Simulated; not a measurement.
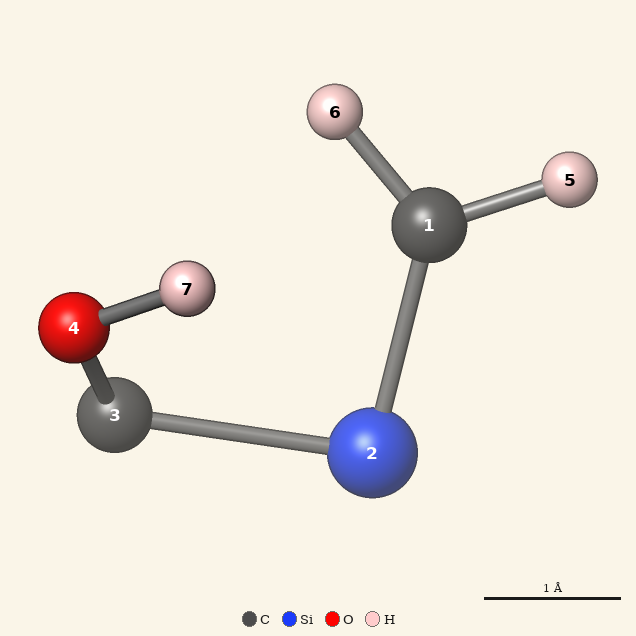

Orthographic view. Depth is shown by fading: the farther an atom, the more it takes the colour of the background. The species has charge −1 and is a spin singlet. The geometry was computed by an optimisation with PBE0-D4/def2-TZVPD. No frequency run is at hand to confirm it as a minimum.

Write a Z-matrix (Å, degrees) in the order of the atom numbers, with these reference atoms: 2 to 1; 3 to 2, 1; 4 to 3, 2, 1; 5 to 1, 2, 3; 6 to 1, 5, 2; 7 to 4, 3, 2.

```
C  
Si   1   1.776
C    2   1.936   1    94.5
O    3   1.317   2   111.6   1   -48.4
H    1   1.092   2   121.2   3  -178.5
H    1   1.094   5   111.8   2  -168.6
H    4   0.998   3   109.5   2     6.3
```

The PBE0-D4/def2-TZVPD run behind this (7 atoms in its input) took 43 s (wall time) on 2 threads of Arm Neoverse V2. The host was shared with other jobs. The program was a development build.
